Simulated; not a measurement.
# From PBEsol to G0W0: Te2Pt (1T monolayer)

Wanted: the fundamental gap of Te2Pt (1T monolayer) with a many-body correction, and what it costs.

Program: an electronic-structure code. Level of theory: PBEsol, then G0W0 on it, plane waves, PAW. Results are calculated unless marked as measured.

### Step 1. Starting point

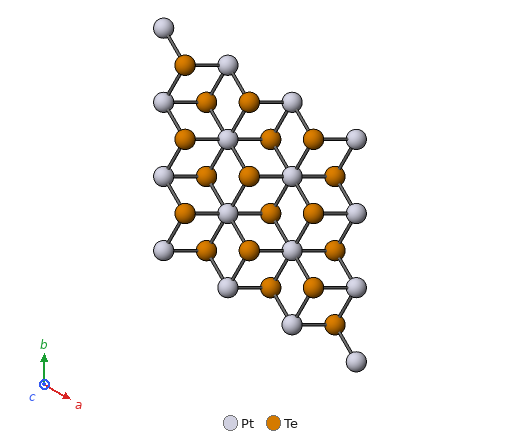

The cell as given, from above (platinum light grey, tellurium orange). 3×3×1 cells are drawn. Some periodic images of atoms are drawn too.

The cell holds 3 atoms: 1 Pt and 2 Te. Cell: a = 4.020 Å, b = 4.020 Å, c = 32.800 Å, α = 90.0°, β = 90.0°, γ = 120.0°. Vacuum lies along c.

The start is a generated structure, not a measured one. At the settings of the band run the largest force is still 0.05 eV/Å. Spin-orbit coupling is left out unless a step names it. The Coulomb interaction is cut off across the vacuum.

### Step 2. Relaxing the structure

Gaps follow bond lengths, so the structure is brought to rest first.

This step: DFT, PBEsol-D3(BJ), plane waves, PAW; PAW set soft_1.

input.yaml

```yaml
crystal:
  lattice:
    - [4.02, 0.0, 0.0]
    - [-2.01, 3.4814221232, 0.0]
    - [0.0, 0.0, 32.8]
  atoms:
    - { symbol: Pt, position: [0.0, 0.0, 0.5] }
    - { symbol: Te, position: [0.3333333333, 0.6666666667, 0.5423780488] }
    - { symbol: Te, position: [0.6666666667, 0.3333333333, 0.4576219512] }
  periodic: [true, true, false]
kpoints:
  mp_grid: { grid: [6, 6, 1] }
hamiltonian:
  xc: pbesol
  dispersion: d3bj
  pseudopotentials: { kind: paw, paw: { folder: soft_1 }, xc_functional: pbe }
scf:
  occupations: { method: fermi_dirac, width: 0.02 }
relax:
  f_tol: 0.01
  max_steps: 100
  cell: {}
```

Launch:

```bash
$ dft run input.yaml --threads 4 --pin off --max-ram 17510MiB --backend cpu --events-out ev --progress --plain --runs-dir out
```

Numbers of over 12 decimals in the logs are rounded to 6 here.

The log of the run:

```text
Engine: dft, aarch64-unknown-linux-gnu
Pseudopotentials: kind: paw
Pseudopotential: Pt, paw, valence charge 18, recommended cutoff 420 eV (normal), soft_1/Pt.paw
Pseudopotential: Te, paw, valence charge 16, recommended cutoff 420 eV (normal), soft_1/Te.paw
Functional definition: PBEsol
  exchange = pbesol_x
  correlation = pbesol_c
Crystal: 3 atoms, lattice volume = 459.046 Å³
Basis set: ecut = 420 eV, 9001 PW (Γ), exchange–correlation on 54×54×450 points (8 copies of the dense FFT grid, shifted against one another)
Bands: 30, of which v1, the nominal top of the filled ones, is band 25 counted from 1 (24 counted from 0)
Symmetry: 12 space group operations
Space group: P-3m1 (ITA 164), of the structure as read, at distance tolerance 7.7e-5 Å
k-points: 7 of 36
Non-local potential: Pt, projectors of the file, l = 0: 3, l = 1: 2, l = 2: 2, l = 3: 1
Non-local potential: Te, projectors of the file, l = 0: 2, l = 1: 2, l = 2: 2, l = 3: 1
PAW form: soft (Blöchl's): semilocal exchange-correlation on the pseudo side does not see the compensation charge
PAW frozen core: Pt, regenerated for the run's functional, and the local potential with it (the file was generated under x = pbe(κ = 0.804, μ = 0.219515), c = pbe(β = 0.066725))
PAW frozen core: Te, regenerated for the run's functional, and the local potential with it (the file was generated under x = pbe(κ = 0.804, μ = 0.219515), c = pbe(β = 0.066725))
PAW one-centre angular grid: Pt, 590 points (default); XC on 64 Gauss nodes
PAW one-centre angular grid: Te, 590 points (default); XC on 64 Gauss nodes
Initial density: superposition of atomic densities (neutral atoms: chi_scale 0, normalization atom)
Initial wavefunctions: pseudopotential atomic-orbital guess
Functional: x = pbesol(κ = 0.804, μ = 0.123457), c = pbesol(β = 0.046)
SCF iter   1: F=—  HF=-26190.886834 eV  |F-HF|=—  |Δ(HF+E_count)|=         —  Δρ=2.44e-2  dr2=2.60e0  ethr=3.10e-3  ⟨swp⟩=18.7  Hψ=1600  notcnv=0
preconditioner: auto → Resta (q_TF=auto, 1.885 Å⁻¹)  ε∞=2.0  [insulator: Δε(μ)=1.341 eV  Ē_g=8.275 eV  σ=0.020 eV  W_gap=1.00  n_scr=48 (ndim 8)  ℏωp=8.1 eV  f_vac=0.787  D(μ)=0.00/eV (n_scr^D=0)  ε∞_Penn≈2.0  vacuum switching on, ρ_ref=5.0e-3 e/Å³]
SCF iter   2: F=—  HF=-26190.726852 eV  |F-HF|=—  |Δ(HF+E_count)|=   1.60e-1  Δρ=1.42e-2  dr2=2.10e0  ethr=3.10e-3  ⟨swp⟩=4.0  Hψ=569  notcnv=0  defer=7
SCF iter   3: F=—  HF=-26190.360101 eV  |F-HF|=—  |Δ(HF+E_count)|=   3.67e-1  Δρ=6.62e-3  dr2=1.08e-1  ethr=3.10e-3  ⟨swp⟩=3.1  Hψ=385  notcnv=0  defer=2
SCF iter   4: F=—  HF=-26190.332201 eV  |F-HF|=—  |Δ(HF+E_count)|=   2.79e-2  Δρ=1.02e-3  dr2=2.29e-3  ethr=2.16e-4  ⟨swp⟩=3.4  Hψ=435  notcnv=0  defer=3
SCF iter   5: F=—  HF=-26190.332403 eV  |F-HF|=—  |Δ(HF+E_count)|=   2.03e-4  Δρ=2.46e-4  dr2=2.26e-4  ethr=4.58e-6  ⟨swp⟩=3.1  Hψ=511  notcnv=0  defer=3
SCF iter   6: F=—  HF=-26190.332443 eV  |F-HF|=—  |Δ(HF+E_count)|=   3.95e-5  Δρ=6.69e-5  dr2=2.71e-5  ethr=4.52e-7  ⟨swp⟩=4.0  Hψ=514  notcnv=0  defer=3
SCF iter   7: F=—  HF=-26190.332427 eV  |F-HF|=—  |Δ(HF+E_count)|=   1.60e-5  Δρ=1.11e-5  dr2=1.03e-6  ethr=5.42e-8  ⟨swp⟩=3.4  Hψ=456  notcnv=0  defer=3
SCF iter   8: F=-26190.332428 eV  HF=-26190.332428 eV  |F-HF|=5.41e-9  |Δ(HF+E_count)|=   1.04e-6  Δρ=2.79e-6  dr2=5.38e-8  ethr=2.00e-10  ⟨swp⟩=8.1  Hψ=1050  notcnv=0
SCF 1 converged in 8 iterations: F = -26190.332428 eV  dr2 = 5.38e-8
  greatest PAW one-centre occupation: 1.000 electrons in one spin orbital (limit 2), on the Pt atom at site 0 (counted from 0), in its partial waves of l = 0
relax step   1: F+E_penalty+E_count = -26190.33242777 eV  Δ(F+E_penalty+E_count) = +0.000e0 eV  max|allowed force component| = 4.926e-1 eV/Å  Δτ_max = 0.0000 Å  P = -3.050 N/m  Ω = 459.046 Å³  fix = [c, alpha, beta]  reactions: c -0.000 N/m  (8 SCF iters, dr2 threshold 1.00e-7 eV, accepted)
[...]
relax step   2: F+E_penalty+E_count = -26190.15008616 eV  Δ(F+E_penalty+E_count) = +1.823e-1 eV  max|allowed force component| = 1.808e0 eV/Å  Δτ_max = 0.1436 Å  P = +4.755 N/m  Ω = 441.717 Å³  energy of the carried Pulay correction = +8.313e-4 eV  fix = [c, alpha, beta]  (7 SCF iters, dr2 threshold 3.00e-7 eV, rejected (line search))
[...]
relax step   3: F+E_penalty+E_count = -26190.39110753 eV  Δ(F+E_penalty+E_count) = -5.868e-2 eV  max|allowed force component| = 7.489e-2 eV/Å  Δτ_max = 0.0017 Å  P = -0.630 N/m  Ω = 443.162 Å³  energy of the carried Pulay correction = +7.608e-4 eV  fix = [c, alpha, beta]  reactions: c -0.000 N/m  (10 SCF iters, accepted)
[...]
relax step   4: F+E_penalty+E_count = -26190.39368909 eV  Δ(F+E_penalty+E_count) = -2.582e-3 eV  max|allowed force component| = 1.264e-2 eV/Å  Δτ_max = 0.0042 Å  P = +0.065 N/m  Ω = 438.362 Å³  energy of the carried Pulay correction = +9.960e-4 eV  fix = [c, alpha, beta]  reactions: c +0.000 N/m  (5 SCF iters, dr2 threshold 3.00e-7 eV, accepted)
[...]
relax step   5: F+E_penalty+E_count = -26190.39369640 eV  Δ(F+E_penalty+E_count) = -7.311e-6 eV  max|allowed force component| = 3.398e-4 eV/Å  Δτ_max = 0.0003 Å  P = -0.002 N/m  Ω = 438.684 Å³  energy of the carried Pulay correction = +9.801e-4 eV  fix = [c, alpha, beta]  reactions: c -0.000 N/m  (4 SCF iters, dr2 threshold 9.99e-9 eV, accepted)
[...]
relax step   6: F+E_penalty+E_count = -26190.39266563 eV  Δ(F+E_penalty+E_count) = +1.031e-3 eV  max|allowed force component| = 3.713e-5 eV/Å  Δτ_max = 0.0000 Å  P = +0.001 N/m  Ω = 438.684 Å³  fix = [c, alpha, beta]  reactions: c +0.000 N/m  stress off target by 6.10e-4 N/m on what of the cell is left free  SCF on the basis re-selected at this cell (its energy is not comparable with the rows above)  (7 SCF iters)
basis re-selected at this cell: Δ(F+E_penalty+E_count) = +1.031e-3 eV, ΔP = +0.002 N/m vs the last step (what re-selecting the basis moved, of the pressure what is left beyond the Pulay correction that the steps carried, after the strain that the cell walked since its last selection, with what the two solves' SCF thresholds leave and, on support functions, any second-order correction that the steps lacked; it is no m [...]
SCF converged after 7 iterations
Free energy (F): -26190.392666 eV
Harris-Foulkes:  -26190.392666 eV  (|F-HF|=3.64e-11)
Internal energy: -26190.392666 eV  (E = F + TS)
E sigma→0 (E₀):  -26190.392666 eV
Fermi energy:    -4.247525 eV
--- Per-component energies (eV) ---
  E_band       = -1599.696941
  E_kinetic    = 943.787258
  E_local      = -120035.465721  (includes V_loc(G=0)·N_el)
  E_nonlocal   = 343.057471
  E_hartree    = 59369.032471
  E_xc         = -474.812786
  E_vxc        = -475.674675  (∫ρ·V_xc dr)
  E_paw        = -18533.506470  (= ΣΔE_a)
  E_vpaw       = -1113.467372  (= ΣTr[D̂ρ^β])
  E_aug_tail   = 0.001268  (compensation charges beyond the density's cutoff)
  E_ewald      = 52197.356515
  E_disp       = -0.879324  (pairwise vdW)
  E_core_change = 1.036654  (= ΣΔE_core)
  E_smearing   = -0.000000  (= −TS)
  E_closure    = -0.000000  (closes the sum)
  Σ components = -26190.392666   (vs F -26190.392666, Δ=0.00e0)
--- Forces (eV/Å), atoms counted from 1 ---
  atom   1  Pt    -0.00000000     0.00000000     0.00000000
  atom   2  Te    -0.00000000    -0.00000000    -0.00003713
  atom   3  Te     0.00000000     0.00000000     0.00003713
  max |Σ_I F_I| component: 1.16e-18 eV/Å
--- 2D stress c σ (N/m, compression-positive) ---
        0.000610      -0.000000       0.000000
       -0.000000       0.000610       0.000000
        0.000000       0.000000       0.000000
  P = ½ c Tr σ = 0.0006 N/m
--- Relaxed structure (5 steps of the walk, 4 accepted, 1 SCFs on fresh bases) ---
  F+E_penalty+E_count = -26190.39266563 eV   max|allowed force component| = 3.713e-5 eV/Å   (the final SCF, on the basis selected at the relaxed cell)
  cell:  # Å, volume = 438.6842 Å³
    - [3.929830, 0, 0]
    - [-1.964915, 3.403332, 0]
    - [0, 0, 32.8]
  atoms:
    - { symbol: Pt, position: [0, 0, 0.5] }
    - { symbol: Te, position: [0.333333, 0.666667, 0.542465] }
    - { symbol: Te, position: [0.666667, 0.333333, 0.457535] }
```

The job ended after 9.7 s (4 threads of Arm Neoverse V1, shared host; peak memory 0.73 GiB; 35 s of CPU time).

The steps of the relaxation:

| step | energy less that of the first step (eV) | largest force component (eV/Å) | volume (Å³) |
| --- | --- | --- | --- |
| 1 | 0.0000 | 0.4926 | 459.05 |
| 2 | 0.1823 | 1.8080 | 441.72 |
| 3 | -0.0587 | 0.0749 | 443.16 |
| 4 | -0.0613 | 0.0126 | 438.36 |
| 5 | -0.0613 | 0.0003 | 438.68 |
| 6* | -0.0602 | 0.0000 | 438.68 |

Relaxation steps marked * repeat the geometry before them on a plane-wave basis chosen anew for their cell, so energy and pressure can jump there. Relaxation step 2 was tried and not accepted.

The run keeps the 12 symmetry operations that it works with, so distortions that break them were not tested.

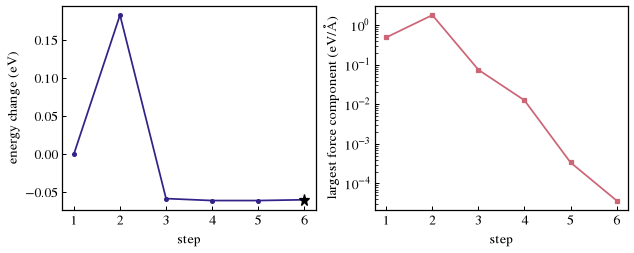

Energy and largest force along the relaxation. Stars mark steps on a basis chosen anew.

| cell as run | before | after | change |
| --- | --- | --- | --- |
| a (Å) | 4.020 | 3.930 | -2.2 % |
| b (Å) | 4.020 | 3.930 | -2.2 % |

Final coordinates:

```cif
data_structure
_symmetry_space_group_name_H-M 'P 1'
_symmetry_Int_Tables_number 1
_cell_length_a 3.9298
_cell_length_b 3.9298
_cell_length_c 32.8000
_cell_angle_alpha 90.000
_cell_angle_beta 90.000
_cell_angle_gamma 120.000
_cell_volume 438.68
loop_
_atom_site_label
_atom_site_type_symbol
_atom_site_fract_x
_atom_site_fract_y
_atom_site_fract_z
_atom_site_occupancy
Pt1 Pt 0.00000 0.00000 0.50000 1
Te2 Te 0.33333 0.66667 0.54247 1
Te3 Te 0.66667 0.33333 0.45753 1
```

### Step 3. Bands along the symmetry lines

Levels along a band path, at the cheap level, show where the edges lie and whether the meshes to come will hold them.

This step: DFT, PBEsol, plane waves, PAW; PAW set soft_1.

The cell differs from the one that the last finished run ended in (c 32.800 → 28.800 Å).

input.yaml

```yaml
crystal:
  lattice:
    - [3.9298298494, 0.0, 0.0]
    - [-1.9649149247, 3.4033324822, 0.0]
    - [0.0, 0.0, 28.8]
  atoms:
    - { symbol: Pt, position: [0.0, 0.0, 0.5] }
    - { symbol: Te, position: [0.3333333333, 0.6666666667, 0.5483629656] }
    - { symbol: Te, position: [0.6666666667, 0.3333333333, 0.4516370344] }
  periodic: [true, true, false]
kpoints:
  mp_grid: { grid: [6, 6, 1] }
  band_path:
    path:
      - [0, 0, 0]
      - [0.5, 0, 0]
      - [0.3333333333333, 0.3333333333333, 0]
      - [0, 0, 0]
    npoints: 10
hamiltonian:
  xc: pbesol
  pseudopotentials: { kind: paw, paw: { folder: soft_1 }, xc_functional: pbe }
scf:
  occupations: { method: fermi_dirac, width: 0.02 }
  n_extra_bands: 5
output:
  eigenvalues: true
  forces: true
  stress: true
  write_density: true
  write_potential: true
  elf: true
  volumetric_format: npy
```

The log of the run:

```text
[...]
Crystal: 3 atoms, lattice volume = 385.186 Å³
Basis set: ecut = 420 eV, 7609 PW (Γ), exchange–correlation on 54×54×400 points (8 copies of the dense FFT grid, shifted against one another)
Bands: 30, of which v1, the nominal top of the filled ones, is band 25 counted from 1 (24 counted from 0)
Symmetry: 12 space group operations
[...]
k-points: 7 of 36
[...]
SCF iter   1: F=—  HF=-26190.066351 eV  |F-HF|=—  |Δ(HF+E_count)|=         —  Δρ=2.66e-2  dr2=2.53e0  ethr=3.10e-3  ⟨swp⟩=17.3  Hψ=1564  notcnv=0
[...]
SCF iter   8: F=-26189.513334 eV  HF=-26189.513334 eV  |F-HF|=2.37e-8  |Δ(HF+E_count)|=   9.31e-7  Δρ=2.61e-6  dr2=2.03e-8  ethr=2.00e-10  ⟨swp⟩=25.0  Hψ=2264  notcnv=0
SCF 1 converged in 8 iterations: F = -26189.513334 eV  dr2 = 2.03e-8
[...]
NSCF: frozen V_eff on 31 k-points
WARN: The output density's exchange-correlation potential varies sharply where the density is thin. Do not read a vacuum level from v_tot or v_xc, or from such a field of the output density. On a cell that repeats whose density bears no net charge and no dipole along the vacuum's axis use v_es (v_loc + v_h of the components); under efield.dipole_correction with no amplitude use v_es + v_field, which holds any externa [...]
SCF converged after 8 iterations
Free energy (F): -26189.513334 eV
[...]
Internal energy: -26189.513334 eV  (E = F + TS)
E sigma→0 (E₀):  -26189.513334 eV
Fermi energy:    -4.247591 eV
[...]
--- Forces (eV/Å), atoms counted from 1 ---
  atom   1  Pt     0.00000000    -0.00000000     0.00000000
  atom   2  Te    -0.00000000     0.00000000     0.05303801
  atom   3  Te    -0.00000000     0.00000000    -0.05303801
  max |Σ_I F_I| component: 5.78e-19 eV/Å
--- 2D stress c σ (N/m, compression-positive) ---
        1.081074      -0.000000       0.000000
       -0.000000       1.081074       0.000000
        0.000000       0.000000       0.000000
  P = ½ c Tr σ = 1.0811 N/m
--- Band table (eV; the first three rows and the last of 7) ---
  k-point 0: bands = [... 21 lower, -6.8089, -5.5428, -4.6856, -4.6856, -2.2401, -2.2401, -0.8398 (-0.8408°), -0.7200, ... 1 higher]
  k-point 1: bands = [... 21 lower, -7.3015, -5.5247, -5.1351, -4.9987, -3.7463, -2.5884, -0.2405, -0.1250, ... 1 higher]
  k-point 2: bands = [... 21 lower, -7.7489, -6.8127, -6.0338, -5.8302, -3.5048, -2.6528, -1.3512, 0.5199, ... 1 higher]
  k-point 6: bands = [... 21 lower, -8.0420, -7.4836, -6.4959, -6.4959, -3.7171, -3.7171, -0.3516, 1.8436, ... 1 higher]
  ° read free of the cell's end (the report's vacuum.weakly_bound_levels)
```

The job ended after 3.9 s (4 threads; peak memory 0.68 GiB; 14 s of CPU time).

The column dr2 measures how far the density is from self-consistency, as an energy; F and HF (Harris–Foulkes) agree once it is small.

This step gave:

```yaml
filled_bands: 25
gap: 0.6119 eV
valence_top_at: Γ
conduction_bottom_at: k = (0.233, 0.233, 0.000)
least_direct_gap: 1.164 eV
cell_height: 28.80 Å
thickness_between_outer_atoms: 2.786 Å
ionisation_potential_top_face: 4.685 eV
electron_affinity_top_face: 4.074 eV
```

The gap is indirect, with the least direct gap 0.55 eV higher.

The electronic bands at the labelled points (eV, zero at the top of the highest nominally filled band):

| point | band 22 | band 23 | band 24 | band 25 | band 26 | band 27 | band 28 | band 29 |
| --- | --- | --- | --- | --- | --- | --- | --- | --- |
| Γ | -2.12 | -0.86 | 0.00 | 0.00 | 2.45 | 2.45 | 3.85 | 3.97 |
| M | -3.12 | -2.79 | -2.18 | -1.87 | 1.66 | 2.10 | 3.12 | 4.84 |
| K | -3.36 | -2.80 | -1.81 | -1.81 | 0.97 | 0.97 | 4.33 | 6.53 |
| Γ | -2.12 | -0.86 | 0.00 | 0.00 | 2.45 | 2.45 | 3.85 | 3.97 |

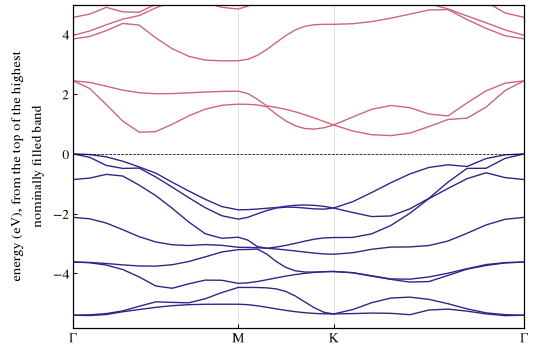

Electronic bands along the path; lines of filled and empty bands in two colours.

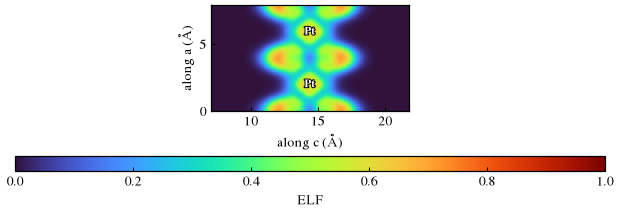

ELF in the ca plane at fractional y = 0.000, with atoms of Pt within 0.2 Å of it. It is the smooth field of the valence electrons, not physical close to the nuclei. The map starts off the cell's origin, so that atoms lie inside it. The far vacuum is left out of the map.

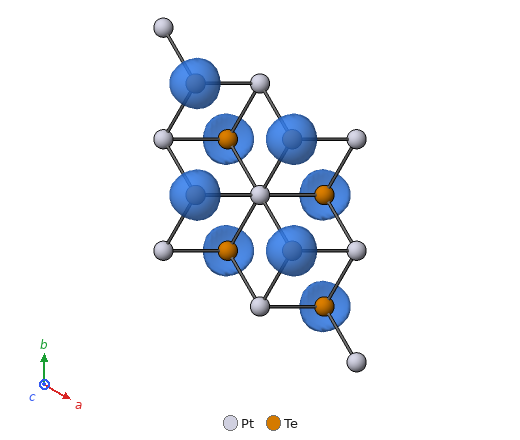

Surface of ELF = 0.78. 2×2×1 cells are drawn.

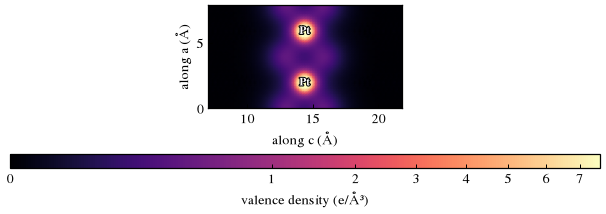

Valence density in the ca plane at fractional y = 0.000, with atoms of Pt within 0.2 Å of it. It is the smooth field of the valence electrons, not physical close to the nuclei. The map starts off the cell's origin, so that atoms lie inside it. The colour scale is stretched toward low values. The far vacuum is left out of the map.

(Part 1 of 2 ends here.)

[Paths, hosts, dates, memory and timing lines, banners, echoed tables and standing remarks are left out of the program output.]

[Logs are printed without paths, hosts, clocks, repeated set-up lines and the standing remarks that a program may print on its own settings, such as how far it seeks lower states.]

[Runs of the session that timed out or met a known fault of the program may be left out.]

[Cells called generated may have been cut or substituted from an entry of the Crystallography Open Database or the Materials Project.]

[Hosts, paths, dates, database ids (printed as entryN), source tags and the programs' standing remarks are cut or masked in the printed files.]
